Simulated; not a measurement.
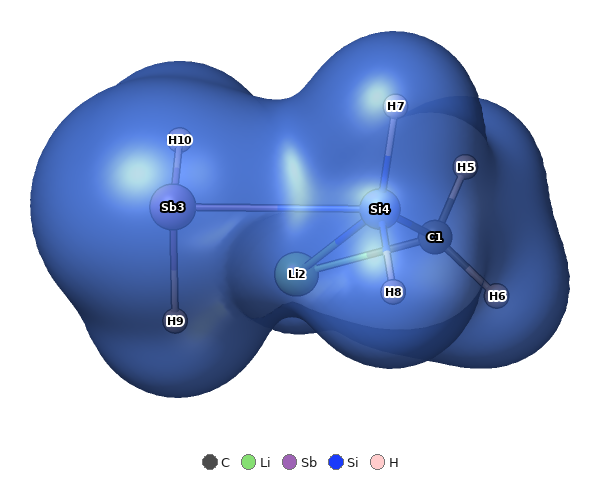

Figure 1: CH6LiSbSi. Isosurface of the electron density at 0.05 e/Å³ (blue), seen from one side.

Geometry: PBE0-D3(BJ)/def2-SVP; core potentials replace the inner electrons of Sb.

These are results of isolated molecule in a Gaussian basis; Kohn-Sham density functional theory, functional PBE0, not measurements.

| atom | x (Å) | y (Å) | z (Å) |
| --- | --- | --- | --- |
| C | -2.7922 | -0.6484 | -0.2550 |
| Li | -1.9666 | 0.9733 | -1.1106 |
| Sb | 0.1273 | 1.3701 | 0.8400 |
| Si | -1.7746 | -0.4799 | 1.2399 |
| H | -2.5302 | -1.5517 | -0.8318 |
| H | -3.8668 | -0.6587 | -0.0134 |
| H | -0.9023 | -1.5998 | 1.7381 |
| H | -2.4595 | 0.1261 | 2.4294 |
| H | -1.0499 | 2.4439 | 0.1218 |
| H | 0.4130 | 0.7502 | -0.7573 |

Q: Which contacts does the surface bridge?

A: At this value the surface is in one piece. It bridges the sampled C–Si (1.82 Å), C–Li (2.01 Å), Si–Sb (2.68 Å) and Li–Si (2.77 Å) contacts, where the density stays above the isovalue. On the grid the lowest density along these lines, outside the cores, is 0.88 e/Å³ (C–Si, 1.82 Å), 0.37 e/Å³ (C–Li, 2.01 Å), 0.44 e/Å³ (Si–Sb, 2.68 Å) and 0.16 e/Å³ (Li–Si, 2.77 Å).

Timing: the run behind this (10 atoms in its input) took 6.9 s of wall time on 2 threads of Arm Neoverse V2. The command was `dft run input.yaml --threads 2 --pin off --max-ram 4350MiB --events-out events.jsonl --progress --plain --runs-dir runs`. The host was shared, so the time is rough. The program was a development build.
